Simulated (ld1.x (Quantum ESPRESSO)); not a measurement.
**Os: generating and testing a PAW potential**

Aim: build the potential from the settings below, then test how well it stands in for the atom: other configurations, scattering, ghost states and the plane-wave cutoff that it needs.

Method: ld1.x (Quantum ESPRESSO) 7.5, LDA (PW92), scalar-relativistic.

**1. The design**

Typed settings, in words:

```
element                 : osmium (Os, Z = 76)
type                    : PAW
frozen core             : [Kr] 4d10 4f14 5s2
valence charge          : 14
reference configuration : 5p6 5d6 6s2 6p0
partial waves           : 6s (bound): rcut 2.45, rcutus 2.80 bohr; 6s channel at 4.45 Ry: rcut 2.45, rcutus 2.80 bohr; 5p (bound): rcut 1.75, rcutus 1.95 bohr; 6p (bound, empty): rcut 1.75, rcutus 1.95 bohr; 5d (bound): rcut 1.90, rcutus 2.05 bohr; 5d channel at 0.25 Ry: rcut 1.90, rcutus 2.05 bohr
local potential         : all-electron potential smoothed inside 1.90 bohr (lloc = -1)
core correction         : Bessel-smoothed model core, default radius (core density twice the valence density)
augmentation charge     : BESSEL, radius 1.50 bohr
```

**2. Generating the potential**

The input, Os.in:

```
 &input
   title='Os', zed=76., rel=1, dft='PW', iswitch=3,
   config='[Xe] 4f14 5d6 6s2 6p0',
   nld=3, rlderiv=3.05, eminld=-6.0, emaxld=5.0, deld=0.02
 /
 &inputp
   pseudotype=3, lpaw=.true., tm=.true., lloc=-1, rcloc=1.90,
   nlcc=.true., new_core_ps=.true.,
   which_augfun='BESSEL', rmatch_augfun=1.50,
   file_pseudopw='Os.UPF', file_wfcaegen='ae.wfc', file_wfcncgen='nc.wfc', file_beta='beta', file_chi='chi', file_wfcusgen='us.wfc'
 /
6
6S  1  0   2.00   0.00  2.45  2.80  0.0
6S  1  0   0.00   4.45  2.45  2.80  0.0
5P  2  1   6.00   0.00  1.75  1.95  0.0
6P  3  1   0.00   0.00  1.75  1.95  0.0
5D  3  2   6.00   0.00  1.90  2.05  0.0
5D  3  2   0.00   0.25  1.90  2.05  0.0
 &test
   configts(1)='5p6 5d6 6s2 6p0'
 /
```

The run is started by

```sh
$ ld1.x < Os.in > Os.out
```

Output in Os.out (without the banner and most projector matrices):

```text
     Program LD1 v.7.5
     --------------------------- All-electron run ----------------------------

     Os
     scalar relativistic calculation

     atomic number is 76.00
     dft =PW   lsd =0 sic =0 latt =0  beta=0.20 tr2=1.0E-14
     Exchange-correlation= PW
                           (   1   4   0   0   0   0   0)
     mesh =1275 r(mesh) =  98.91557 a.u. xmin = -7.00 dx = 0.01250
     1 Ry =  13.60569312 eV, c = 137.03599908

     n l     nl                  e(Ry)          e(Ha)          e(eV)
     1 0     1S 1( 2.00)     -5425.6566     -2712.8283    -73819.8188
     2 0     2S 1( 2.00)      -945.0196      -472.5098    -12857.6471
     2 1     2P 1( 6.00)      -823.1408      -411.5704    -11199.4012
     3 0     3S 1( 2.00)      -219.8873      -109.9436     -2991.7187
     3 1     3P 1( 6.00)      -184.1091       -92.0546     -2504.9323
     4 0     4S 1( 2.00)       -46.3538       -23.1769      -630.6758
     4 1     4P 1( 6.00)       -34.6153       -17.3076      -470.9645
     3 2     3D 1(10.00)      -144.0872       -72.0436     -1960.4056
     5 0     5S 1( 2.00)        -6.7499        -3.3750       -91.8377
     5 1     5P 1( 6.00)        -3.7524        -1.8762       -51.0547
     4 2     4D 1(10.00)       -20.0447       -10.0223      -272.7214
     4 3     4F 1(14.00)        -3.8436        -1.9218       -52.2952
     5 2     5D 1( 6.00)        -0.4749        -0.2375        -6.4616
     6 0     6S 1( 2.00)        -0.4688        -0.2344        -6.3789
     6 1     6P 1( 0.00)        -0.1024        -0.0512        -1.3928

     final scf error:  6.7E-15 reached in  31 iterations

     Etot =  -34488.030947 Ry,  -17244.015474 Ha, -469233.565486 eV

     Ekin =   38225.054921 Ry,   19112.527460 Ha,  520078.366862 eV
     Encl =  -85499.507597 Ry,  -42749.753799 Ha,-1163280.062535 eV
     Eh   =   13443.101133 Ry,    6721.550566 Ha,  182902.708632 eV
     Exc  =    -656.679404 Ry,    -328.339702 Ha,   -8934.578446 eV

     normalization and overlap integrals

     s(1S/1S) =  1.000000  <r> =   0.0177  <r2> =    0.0004  r(max) =   0.0110
     s(2S/2S) =  1.000000  <r> =   0.0749  <r2> =    0.0066  r(max) =   0.0636
     s(2P/2P) =  1.000000  <r> =   0.0673  <r2> =    0.0055  r(max) =   0.0520
     s(3S/3S) =  1.000000  <r> =   0.1940  <r2> =    0.0431  r(max) =   0.1794
     s(3P/3P) =  1.000000  <r> =   0.1947  <r2> =    0.0439  r(max) =   0.1772
     s(4S/4S) =  1.000000  <r> =   0.4321  <r2> =    0.2107  r(max) =   0.4042
     s(4P/4P) =  1.000000  <r> =   0.4597  <r2> =    0.2404  r(max) =   0.4250
     s(3D/3D) =  1.000000  <r> =   0.1763  <r2> =    0.0364  r(max) =   0.1450
     s(5S/5S) =  1.000000  <r> =   1.0049  <r2> =    1.1342  r(max) =   0.9110
     s(5P/5P) =  1.000000  <r> =   1.1689  <r2> =    1.5487  r(max) =   1.0323
     s(4D/4D) =  1.000000  <r> =   0.4893  <r2> =    0.2771  r(max) =   0.4357
     s(4F/4F) =  1.000000  <r> =   0.5565  <r2> =    0.3822  r(max) =   0.4042
     s(5D/5D) =  1.000000  <r> =   1.8167  <r2> =    3.9959  r(max) =   1.3590
     s(6S/6S) =  1.000000  <r> =   2.9635  <r2> =   10.0486  r(max) =   2.4763
     s(6P/6P) =  1.000000  <r> =   4.5319  <r2> =   24.2427  r(max) =   3.5140

     ------------------------ End of All-electron run ------------------------

     --------------------- Generating PAW atomic setup --------------------

      Generating local potential from pseudized AE potential:
      Matching radius rcloc =   1.9000

      Local pseudo, rcloc= 1.905 Estimated cut-off energy=     6.95 Ry

      Computing core charge for nlcc:

       r > 0.86 : true rho core
      Core charge pseudized with two Bessel functions
      Integrated core pseudo-charge :  26.05
      Wfc-us  6S rcutus= 2.771  Estimated cut-off energy=     6.03 Ry
      Wfc-us  6S rcutus= 2.771  Estimated cut-off energy=    15.48 Ry
      Wfc-us  5P rcutus= 1.953  Estimated cut-off energy=    22.73 Ry
      Wfc-us  6P rcutus= 1.953  Estimated cut-off energy=    42.26 Ry
      Wfc-us  5D rcutus= 2.053  Estimated cut-off energy=    27.47 Ry
      Wfc-us  5D rcutus= 2.053  Estimated cut-off energy=    31.48 Ry

     Required augmentation: BESSEL   radius:    1.500000
     Suggested rho cutoff for augmentation:  44.01 Ry

     Estimated PAW energy = -764.197725 Ryd

     The PAW screened D coefficients
     1.78218     0.51525     0.00000     0.00000     0.00000     0.00000
     0.51525     0.65336     0.00000     0.00000     0.00000     0.00000
     0.00000     0.00000    -1.33081     0.50239     0.00000     0.00000
     0.00000     0.00000     0.50239     0.03300     0.00000     0.00000
     0.00000     0.00000     0.00000     0.00000    -0.36852    -0.22434
     0.00000     0.00000     0.00000     0.00000    -0.22434    -0.13199

     The PAW descreened D coefficients (US)
    -0.74628     0.32244     0.00000     0.00000     0.00000     0.00000
     0.32244     1.33289     0.00000     0.00000     0.00000     0.00000
     0.00000     0.00000     0.72125    -1.05318     0.00000     0.00000
     0.00000     0.00000    -1.05318    -1.30995     0.00000     0.00000
     0.00000     0.00000     0.00000     0.00000     0.76873     0.58412
     0.00000     0.00000     0.00000     0.00000     0.58412     0.43916

     ------------------- End of pseudopotential generation -------------------

     [... the all-electron block is printed once more ...]


     Computing logarithmic derivative in   3.04359
     Computing logarithmic derivative in   3.04359
     Computing the partial wave expansion
     R is outside the sphere for l=    0 j= 0.00
     R is outside the sphere for l=    0 j= 0.00
     R is outside the sphere for l=    1 j= 0.00
     R is outside the sphere for l=    1 j= 0.00
     R is outside the sphere for l=    2 j= 0.00
     R is outside the sphere for l=    2 j= 0.00

     ---------------------- Testing the pseudopotential ----------------------

     Os
     scalar relativistic calculation

     atomic number is 76.00   valence charge is 14.00
     dft = SLA  PW   NOGX NOGC   lsd =0 sic =0 latt =0  beta=0.20 tr2=1.0E-14
     mesh =1275 r(mesh) =  98.91557 xmin = -7.00 dx = 0.01250

     n l     nl             e AE (Ry)        e PS (Ry)    De AE-PS (Ry)
     2 1     5P   1( 6.00)       -3.75245       -3.75245        0.00000
     3 2     5D   1( 6.00)       -0.47492       -0.47492        0.00000
     1 0     6S   1( 2.00)       -0.46884       -0.46885        0.00000
     3 1     6P   1( 0.00)       -0.10237       -0.10237       -0.00000

     eps = 1.9E-15  iter =  4

     Etot =  -34488.030947 Ry,  -17244.015474 Ha, -469233.565486 eV
     Etotps =  -764.197730 Ry,    -382.098865 Ha,  -10397.439797 eV

     Ekin =     251.140530 Ry,     125.570265 Ha,    3416.940984 eV
     Encl =    -466.504964 Ry,    -233.252482 Ha,   -6347.123378 eV
     Ehrt =     107.846105 Ry,      53.923052 Ha,    1467.321003 eV
     Ecxc =    -656.679401 Ry,    -328.339700 Ha,   -8934.578406 eV
     (Ecc =     -88.354709 Ry,     -44.177355 Ha,   -1202.127061 eV)

     ---------------------- End of pseudopotential test ----------------------
```

Run time: 3.3 s. Hardware: 1 thread of Intel Xeon 6975P-C, shared host. This counts the later configuration tests of the new file too.

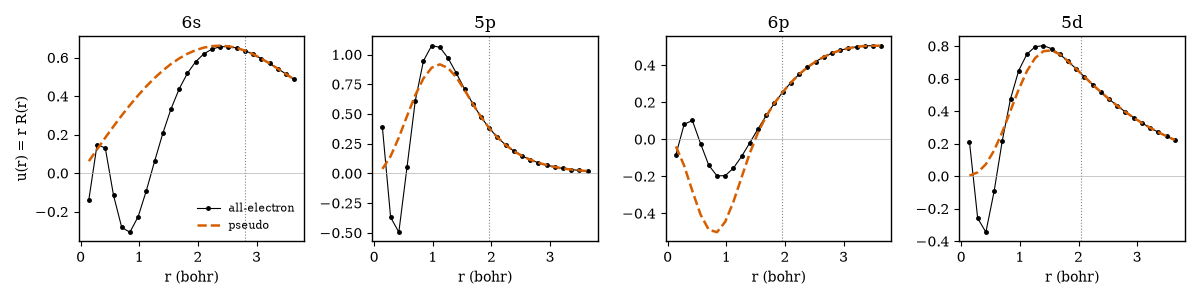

All-electron and pseudo partial waves (6s, 5p, 6p, 5d), with the matching radii dotted. The curves join 26 sampled radii, too few to resolve the innermost nodes.

**3. Transferability test**

The input, Os.test.in:

```
 &input
   title='Os', zed=76., rel=1, dft='PW', iswitch=2,
   config='[Xe] 4f14 5d6 6s2 6p0'
 /
 &test
   file_pseudo='Os.UPF', nconf=10,
   configts(1)='5p6 5d6 6s2 6p0',
   configts(2)='5p6 5d6 6s1 6p0',
   configts(3)='5p6 5d6 6s0 6p0',
   configts(4)='5p6 5d5 6s0 6p0',
   configts(5)='5p6 5d6 6s1.5 6p0',
   configts(6)='5p6 5d4 6s0 6p0',
   configts(7)='5p6 5d6.5 6s1.5 6p0',
   configts(8)='5p6 5d5 6s2 6p1',
   configts(9)='5p6 5d6 6s2 6p0', lsdts(9)=1,
   configts(10)='5p6 5d6 6s1 6p0', lsdts(10)=1
 /
```

The run is started by

```sh
$ ld1.x < Os.test.in > Os.test.out
```

Os.test.out, the pseudopotential blocks:

```text
     ---------------------- Testing the pseudopotential ----------------------

     Os
     scalar relativistic calculation

     atomic number is 76.00   valence charge is 14.00
     dft =SLA  PW   NOGX NOGC   lsd =0 sic =0 latt =0  beta=0.20 tr2=1.0E-14
     mesh =1275 r(mesh) =  98.91557 xmin = -7.00 dx = 0.01250

     n l     nl             e AE (Ry)        e PS (Ry)    De AE-PS (Ry)
     2 1     5P   1( 6.00)       -3.75245       -3.75245        0.00000
     3 2     5D   1( 6.00)       -0.47492       -0.47492        0.00000
     1 0     6S   1( 2.00)       -0.46884       -0.46885        0.00000
     3 1     6P   1( 0.00)       -0.10237       -0.10237       -0.00000

     eps = 1.9E-15  iter =  4

     Etot =  -34488.030947 Ry,  -17244.015474 Ha, -469233.565484 eV
     Etotps =  -764.197730 Ry,    -382.098865 Ha,  -10397.439797 eV

     Ekin =     251.140530 Ry,     125.570265 Ha,    3416.940984 eV
     Encl =    -466.504964 Ry,    -233.252482 Ha,   -6347.123378 eV
     Ehrt =     107.846105 Ry,      53.923052 Ha,    1467.321003 eV
     Ecxc =    -656.679401 Ry,    -328.339700 Ha,   -8934.578406 eV
     (Ecc =     -88.354709 Ry,     -44.177355 Ha,   -1202.127061 eV)

     ---------------------- End of pseudopotential test ----------------------

     ---------------------- Testing the pseudopotential ----------------------

     Os
     [...]
     n l     nl             e AE (Ry)        e PS (Ry)    De AE-PS (Ry)
     2 1     5P   1( 6.00)       -4.35031       -4.35183        0.00152
     3 2     5D   1( 6.00)       -1.05852       -1.05894        0.00043
     1 0     6S   1( 1.00)       -0.98983       -1.00084        0.01101  !
     3 1     6P   1( 0.00)       -0.53660       -0.53602       -0.00058

     eps = 3.3E-15  iter = 17

     Etot =  -34487.306565 Ry,  -17243.653282 Ha, -469223.709760 eV
     Etotps =  -763.468076 Ry,    -381.734038 Ha,  -10387.512350 eV
     dEtot_ae =       0.724382 Ry
     dEtot_ps =       0.729654 Ry,   Delta E=      -0.005272 Ry

     [...]
     ---------------------- End of pseudopotential test ----------------------

     ---------------------- Testing the pseudopotential ----------------------

     Os
     [...]
     n l     nl             e AE (Ry)        e PS (Ry)    De AE-PS (Ry)
     2 1     5P   1( 6.00)       -5.02248       -5.03321        0.01073  !
     3 2     5D   1( 6.00)       -1.70725       -1.71626        0.00901  !
     1 0     6S   1( 0.00)       -1.55618       -1.58249        0.02631  !
     3 1     6P   1( 0.00)       -1.02423       -1.03270        0.00847  !

     eps = 9.4E-15  iter = 14

     Etot =  -34486.036814 Ry,  -17243.018407 Ha, -469206.433922 eV
     Etotps =  -762.179210 Ry,    -381.089605 Ha,  -10369.976434 eV
     dEtot_ae =       1.994133 Ry
     dEtot_ps =       2.018520 Ry,   Delta E=      -0.024387 Ry

     [...]
     ---------------------- End of pseudopotential test ----------------------

     ---------------------- Testing the pseudopotential ----------------------

     Os
     [...]
     n l     nl             e AE (Ry)        e PS (Ry)    De AE-PS (Ry)
     2 1     5P   1( 6.00)       -5.99609       -6.01782        0.02172  !
     3 2     5D   1( 5.00)       -2.59447       -2.61230        0.01783  !
     1 0     6S   1( 0.00)       -2.26474       -2.30654        0.04180  !
     3 1     6P   1( 0.00)       -1.63467       -1.64432        0.00965  !

     eps = 2.2E-15  iter = 32

     Etot =  -34483.893846 Ry,  -17241.946923 Ha, -469177.277352 eV
     Etotps =  -760.022814 Ry,    -380.011407 Ha,  -10340.637174 eV
     dEtot_ae =       4.137101 Ry
     dEtot_ps =       4.174916 Ry,   Delta E=      -0.037814 Ry

     [...]
     ---------------------- End of pseudopotential test ----------------------

     ---------------------- Testing the pseudopotential ----------------------

     Os
     [...]
     n l     nl             e AE (Ry)        e PS (Ry)    De AE-PS (Ry)
     2 1     5P   1( 6.00)       -4.04085       -4.04062       -0.00022
     3 2     5D   1( 6.00)       -0.75734       -0.75656       -0.00078
     1 0     6S   1( 1.50)       -0.72229       -0.72692        0.00463
     3 1     6P   1( 0.00)       -0.31024       -0.30938       -0.00087

     eps = 6.2E-15  iter = 21

     Etot =  -34487.733924 Ry,  -17243.866962 Ha, -469229.524281 eV
     Etotps =  -763.899480 Ry,    -381.949740 Ha,  -10393.381898 eV
     dEtot_ae =       0.297023 Ry
     dEtot_ps =       0.298250 Ry,   Delta E=      -0.001227 Ry

     [...]
     ---------------------- End of pseudopotential test ----------------------

     ---------------------- Testing the pseudopotential ----------------------

     Os
     [...]
     n l     nl             e AE (Ry)        e PS (Ry)    De AE-PS (Ry)
     2 1     5P   1( 6.00)       -7.05929       -7.09732        0.03803  !
     3 2     5D   1( 4.00)       -3.56362       -3.59561        0.03199  !
     1 0     6S   1( 0.00)       -3.03218       -3.09515        0.06297  !
     3 1     6P   1( 0.00)       -2.30868       -2.40050        0.09182  !

     eps = 8.1E-15  iter = 12

     Etot =  -34480.821766 Ry,  -17240.410883 Ha, -469135.479584 eV
     Etotps =  -756.925577 Ry,    -378.462789 Ha,  -10298.497118 eV
     dEtot_ae =       7.209181 Ry
     dEtot_ps =       7.272153 Ry,   Delta E=      -0.062972 Ry

     [...]
     ---------------------- End of pseudopotential test ----------------------

     ---------------------- Testing the pseudopotential ----------------------

     Os
     [...]
     n l     nl             e AE (Ry)        e PS (Ry)    De AE-PS (Ry)
     2 1     5P   1( 6.00)       -3.66927       -3.66756       -0.00171
     3 2     5D   1( 6.50)       -0.41628       -0.41492       -0.00136
     1 0     6S   1( 1.50)       -0.44288       -0.44736        0.00448
     3 1     6P   1( 0.00)       -0.09149       -0.09315        0.00166

     eps = 3.7E-15  iter = 13

     Etot =  -34488.025835 Ry,  -17244.012917 Ha, -469233.495928 eV
     Etotps =  -764.190799 Ry,    -382.095399 Ha,  -10397.345493 eV
     dEtot_ae =       0.005112 Ry
     dEtot_ps =       0.006931 Ry,   Delta E=      -0.001819 Ry

     [...]
     ---------------------- End of pseudopotential test ----------------------

     ---------------------- Testing the pseudopotential ----------------------

     Os
     [...]
     n l     nl             e AE (Ry)        e PS (Ry)    De AE-PS (Ry)
     2 1     5P   1( 6.00)       -4.06451       -4.04510       -0.01941  !
     3 2     5D   1( 5.00)       -0.72348       -0.70826       -0.01522  !
     1 0     6S   1( 2.00)       -0.61070       -0.61043       -0.00026
     3 1     6P   1( 1.00)       -0.18804       -0.18735       -0.00069

     eps = 5.8E-15  iter = 23

     Etot =  -34487.578628 Ry,  -17243.789314 Ha, -469227.411363 eV
     Etotps =  -763.749937 Ry,    -381.874969 Ha,  -10391.347271 eV
     dEtot_ae =       0.452320 Ry
     dEtot_ps =       0.447792 Ry,   Delta E=       0.004527 Ry

     [...]
     ---------------------- End of pseudopotential test ----------------------

     ---------------------- Testing the pseudopotential ----------------------

     Os
     [...]
     n l     nl             e AE (Ry)        e PS (Ry)    De AE-PS (Ry)
     2 1     5P   1( 3.00)       -3.80779       -3.80702       -0.00077
     3 2     5D   1( 5.00)       -0.53772       -0.53677       -0.00095
     1 0     6S   1( 1.00)       -0.50492       -0.50533        0.00041
     3 1     6P   1( 0.00)       -0.11667       -0.11647       -0.00020
     2 1     5P   2( 3.00)       -3.65998       -3.66055        0.00057
     3 2     5D   2( 1.00)       -0.38067       -0.38132        0.00065
     1 0     6S   2( 1.00)       -0.41881       -0.41976        0.00095
     3 1     6P   2( 0.00)       -0.08546       -0.08528       -0.00018

     eps = 5.5E-15  iter = 16

     Etot =  -34488.187070 Ry,  -17244.093535 Ha, -469235.689642 eV
     Etotps =  -764.352363 Ry,    -382.176182 Ha,  -10399.543691 eV
     dEtot_ae =      -0.156123 Ry
     dEtot_ps =      -0.154633 Ry,   Delta E=      -0.001489 Ry

     [...]
     ---------------------- End of pseudopotential test ----------------------

     ---------------------- Testing the pseudopotential ----------------------

     Os
     [...]
     n l     nl             e AE (Ry)        e PS (Ry)    De AE-PS (Ry)
     2 1     5P   1( 3.00)       -4.40486       -4.40501        0.00014
     3 2     5D   1( 5.00)       -1.12841       -1.12779       -0.00062
     1 0     6S   1( 1.00)       -1.04484       -1.05648        0.01163  !
     3 1     6P   1( 0.00)       -0.57089       -0.57063       -0.00026
     2 1     5P   2( 3.00)       -4.24646       -4.24708        0.00061
     3 2     5D   2( 1.00)       -0.93492       -0.93638        0.00145
     1 0     6S   2( 0.00)       -0.88884       -0.89986        0.01102  !
     3 1     6P   2( 0.00)       -0.47152       -0.47094       -0.00058

     eps = 4.9E-15  iter = 22

     Etot =  -34487.535458 Ry,  -17243.767729 Ha, -469226.824012 eV
     Etotps =  -763.695119 Ry,    -381.847560 Ha,  -10390.601433 eV
     dEtot_ae =       0.495489 Ry
     dEtot_ps =       0.502610 Ry,   Delta E=      -0.007121 Ry

     [...]
     ---------------------- End of pseudopotential test ----------------------
```

The tests as a table, with energies relative to 5p6 5d6 6s2 6p0. Spin-polarised rows fill open shells by Hund's rule and count from the unpolarised reference.

```tsv
valence configuration	charge	ΔE all-electron (eV)	error AE − PS (meV)
5p6 5d6 6s1 6p0	+1	9.856	-72
5p6 5d6 6s0 6p0	+2	27.132	-332
5p6 5d5 6s0 6p0	+3	56.288	-514
5p6 5d6 6s1.5 6p0	+0.5	4.041	-17
5p6 5d4 6s0 6p0	+4	98.086	-857
5p6 5d6.5 6s1.5 6p0	0	0.070	-25
5p6 5d5 6s2 6p1	0	6.154	+62
5p6 5d6 6s2 6p0 (spin-polarised)	0	-2.124	-20
5p6 5d6 6s1 6p0 (spin-polarised)	+1	6.741	-97
```

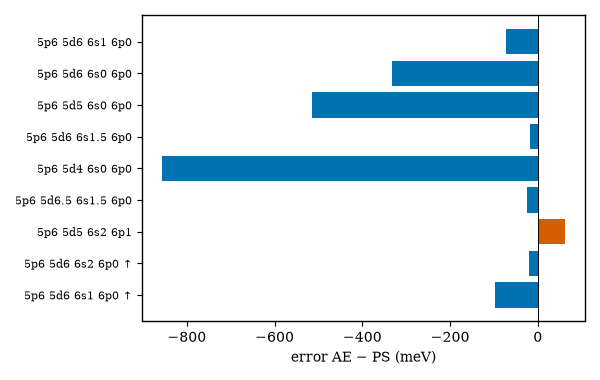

Error of the potential in each test configuration; ↑ marks spin-polarised tests.

**4. Scattering by logarithmic derivatives**

Taken from the files of the generation run. The phase is arctan(r·u′/u) with u = r·R, unwrapped, with energies in Ry. A pole is an energy at which the radial function vanishes at the test radius. The pseudo phase is shifted by a multiple of π to meet the all-electron one at the reference energy. Levels narrower than the energy grid can be missing from the poles. Left out: p, where the overlap operator is not positive , so their phases aren't trusted. The last column is the largest difference on the grid between −1 and +1 Ry.

| channel | radius (bohr) | reference (Ry) | poles AE | poles PS | window around the reference with phases within 0.05 rad (Ry) | largest difference near zero (rad) |
| --- | --- | --- | --- | --- | --- | --- |
| s | 3.04 | -0.47 | 0.71 | -4.63, 0.71 | above -4.6 | 0.001 |
| d | 3.04 | -0.47 | -0.25, 4.25 | -0.25, 4.23 | the whole range | 0.000 |

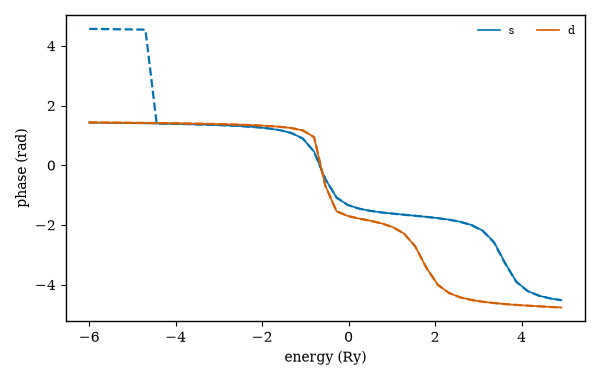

All-electron (solid) and pseudo (dashed) phases against energy.

**5. Plane-wave convergence, by spherical Bessel functions**

A separate test, outside the generator: the pseudo-atom's Hamiltonian at the reference potential is diagonalised in spherical Bessel functions j_l(qr) that vanish at 20 bohr, with q² up to the cutoff.

No cutoffs are read. The overlap operator is not positive in p (lowest eigenvalue -11.175), so the test is not defined there. Ghost test: ghost state, bound below the all-electron valence or empty levels of the same l: s at -63.1 eV (p not tested).

**6. Results**

```
                                                quantity                          value
                                                 cutoffs                 not determined
                                            bound ghosts                 s at -63.07 eV
         largest test error (AE − PS), unpolarised tests  -857 meV, for 5p6 5d4 6s0 6p0
largest phase difference near zero energy, channels read                      0.001 rad
         lowest eigenvalue of the overlap (Bessel basis)                    -11.175 (p)
```

**Reading.** A bound ghost (s) makes it unfit for use: electrons can fall into a state that the atom doesn't have. The overlap operator is not positive definite in p, so a plane-wave run would break down once the basis is large enough. The worst unpolarised test, 5p6 5d4 6s0 6p0, is off by 857 meV on 98.1 eV; by total energies transferability rates as poor. That test lies far up in energy; among those under 40 eV, nearer to bonding, the largest error is 332 meV. No cutoffs are read. Near zero energy the phases of the channels with partial waves that could be evaluated agree within 0.001 rad. The pseudo curves have a pole with no partner nearby in the atom's: s at -4.63 Ry. Note that the frozen 4f shell (-52 eV) lies hardly deeper, if at all, than the valence 5p shell (-51 eV).
